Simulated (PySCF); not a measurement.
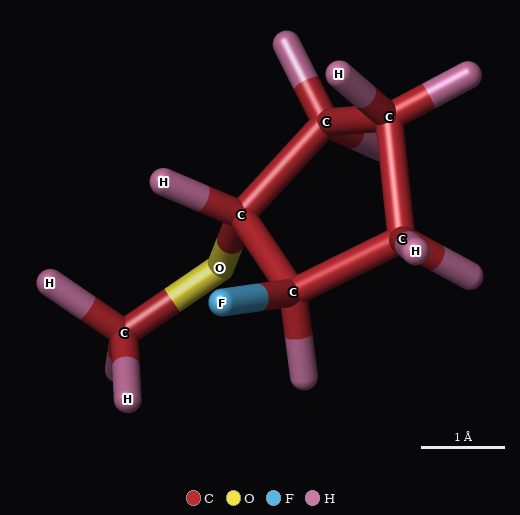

**Figure 1.** The structure (stick view, seen at a tilt).

**Run report: C$_{6}$H$_{11}$FO, spin–spin coupling calculation**

The run: spin–spin coupling calculation of C$_{6}$H$_{11}$FO. Method and program: HSE06/6-311G** indirect spin-spin coupling, non-relativistic, gas phase (PySCF 2.14.0).

The run did not end well. The geometry comes from this level: GFN2-xTB.

Log:
```
start from random orthonormal orbitals
final grid: 149152 points
cycle   1  E = -350.6340045471  dE = -3.532e+02  |g| = 1.858e+01  |ddm| = 4.843e+02
cycle   2  E = -246.5692166113  dE =  1.041e+02  |g| = 1.436e+01  |ddm| = 1.536e+02
SCF not converged, last energy = -246.5692166113
```

The run was set up as follows.

Input file:
```
{"job": {"kind": "j", "xc": "HSE06", "basis": "6-311G**", "scf": {"max_cycle": 2, "guess": "random"}}, "charge": 0, "multiplicity": 1}
C      2.655897     0.018573     0.652427
O      1.385587     0.579186     0.880644
C      0.456892     0.341311    -0.149098
C     -0.730514     1.299907    -0.000178
C     -1.920693     0.518069    -0.545212
C     -1.675327    -0.895505    -0.019014
C     -0.160119    -1.079315    -0.103104
F      0.176539    -1.772911    -1.252759
H      2.609159    -1.069840     0.539872
H      3.260404     0.265829     1.522418
H      3.116826     0.443781    -0.247205
H      0.940619     0.467163    -1.129947
H     -0.858033     1.505420     1.062863
H     -0.561501     2.240712    -0.519181
H     -2.873934     0.926115    -0.214894
H     -1.899176     0.519292    -1.635953
H     -1.988657    -0.969768     1.021931
H     -2.188231    -1.661468    -0.598366
H      0.244461    -1.667299     0.727293
```

The first line tells a small driver script what to run in PySCF; the rest is the geometry in Å.

Launched with:
```bash
OMP_NUM_THREADS=1 python <driver script> task.json out
```

What the run reported:

- outcome: not converged
- total energy: −246.569217 hartree
- HOMO: 3.19 eV
- LUMO: 5.23 eV
- dipole moment: 459.20 D
- hardware: 1 CPU thread, shared host
- wall time: 13 s
- peak memory: 0.81 GiB

What went wrong:

Some settings of this run were drawn to be unusual or wrong. The run did not converge. At least one of its steps failed, so the values that rest on that step are not results.

Hardware: one thread of Arm Neoverse V2. The machine was shared with other jobs.
